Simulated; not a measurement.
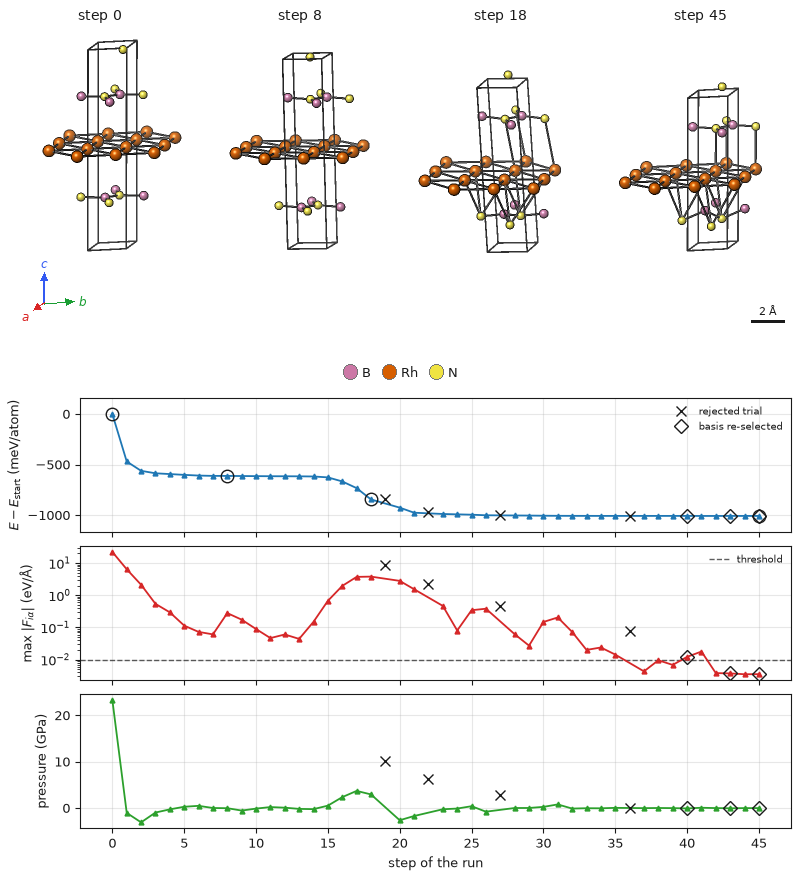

Frames of a relaxation of crystalline B2RhN3 (built on the Sn2GeTe3-164 type type), marked on the history of the run. A ball-and-stick model of the cell of the calculation, seen slightly off an axis.

Case: shaken.

These are results of an electronic-structure code, DFT, PBEsol, plane waves, PAW, not measurements. Set-up: plane-wave cutoff 420 eV; k-point mesh 9 × 9 × 2; occupations fermi dirac; smearing width 0.05 eV; no spin polarisation; cell and atoms relaxed; force threshold 0.01 eV/Å; at most 120 steps.

Q: What happens along the run?

A: After 38 accepted moves (45 points after the start) the energy has fallen by 1007 meV per atom. The largest force component goes from 22 to 0.0035 eV/Å. The pressure goes from 23.30 to −0.01 GPa. The line search rejected the trial steps at points 19, 22, 27, 36 of the run. The SCF was repeated 3 times at an unchanged geometry on a basis and grid sized afresh for the cell, which shifted the energy by 0.3 meV per atom at most. The atom that moves furthest relative to the cell is the Rh atom (1.57 Å roughly along [1 −3 0]). Largest moves by element: Rh 1.57 Å, N 1.37 Å, B 1.35 Å. Cell: a 2.444 → 2.537 Å (+3.8 %), b 2.455 → 2.537 Å (+3.3 %), c 12.553 → 9.556 Å (−23.9 %), β 90.3° → 90.0°, γ 120.3° → 120.0°. Volume −18.1 %. Near-neighbour distances that change, for instance: N–N 3.446 → 1.301 Å, B–Rh 3.411 → 1.984 Å, N–Rh 4.071 → 2.667 Å, N–Rh 4.332 → 3.067 Å. New bonds form, among them: N–N (3.45 → 1.30 Å). Bond angles that change, for instance: N–B–N 131.9° → 102.4°, B–N–B 131.9° → 102.4°, N–B–N 124.7° → 102.4°. The space group (tolerance 0.01 Å) goes from P1 (No. 1) to P3m1 (No. 156). The run took 2.5 min on 2 threads of Intel(R) Xeon(R) 6975P-C (Granite Rapids), with other jobs on the host, peak memory 0.53 GiB. From step 0 to 8: an N atom moves most (0.90 Å), volume −2.1 %, energy −612 meV per atom. From step 8 to 18: the Rh atom moves most (0.90 Å), volume −12.6 %, energy −233 meV per atom. From step 18 to 45: B and N atoms move most (0.62 Å), volume −4.3 %, energy −163 meV per atom.

```
step  E − E(0), meV/atom  largest force component, eV/Å  pressure, GPa  volume, Å³/atom                      note
   0                0.00                        22.2779          23.30           10.839                          
   1             -468.97                         6.4699          -1.04           11.667                          
   2             -561.26                         2.1300          -3.08           11.474                          
   3             -585.68                         0.5438          -0.96           11.133                          
   4             -593.38                         0.2956          -0.28           10.976                          
   5             -601.24                         0.1144           0.29           10.791                          
   6             -608.13                         0.0729           0.49           10.637                          
   7             -611.32                         0.0611           0.02           10.611                          
   8             -611.60                         0.2801          -0.03           10.615                          
   9             -612.71                         0.1751          -0.53           10.594                          
  10             -613.78                         0.0896          -0.11           10.524                          
  12             -615.05                         0.0607           0.09           10.396                          
  14             -617.20                         0.1503          -0.23           10.094                          
  16             -666.27                         1.9611           2.36            9.466                          
  17             -732.23                         3.7442           3.71            9.277                          
  19             -840.04                         8.8894          10.09            9.413                  rejected
  21             -975.36                         1.5481          -1.71            9.554                          
  23             -987.95                         0.4692          -0.25            9.526                          
  25             -994.96                         0.3443           0.41            9.560                          
  27             -998.70                         0.4750           2.87            9.129                  rejected
  28            -1002.77                         0.0619           0.02            9.312                          
  30            -1005.19                         0.1482           0.26            9.084                          
  32            -1006.52                         0.0727          -0.10            8.972                          
  34            -1006.97                         0.0239          -0.05            8.959                          
  36            -1006.95                         0.0773           0.10            8.965                  rejected
  38            -1007.00                         0.0096           0.02            8.966                          
  39            -1007.01                         0.0069          -0.01            8.965                          
  41            -1007.38                         0.0179           0.07            8.878                          
  43            -1007.11                         0.0037          -0.04            8.885  same geometry, new basis
  45            -1007.12                         0.0035          -0.01            8.878  same geometry, new basis
```

Limits of the set-up: layers or molecules are held without a dispersion correction, so their spacing is unreliable.
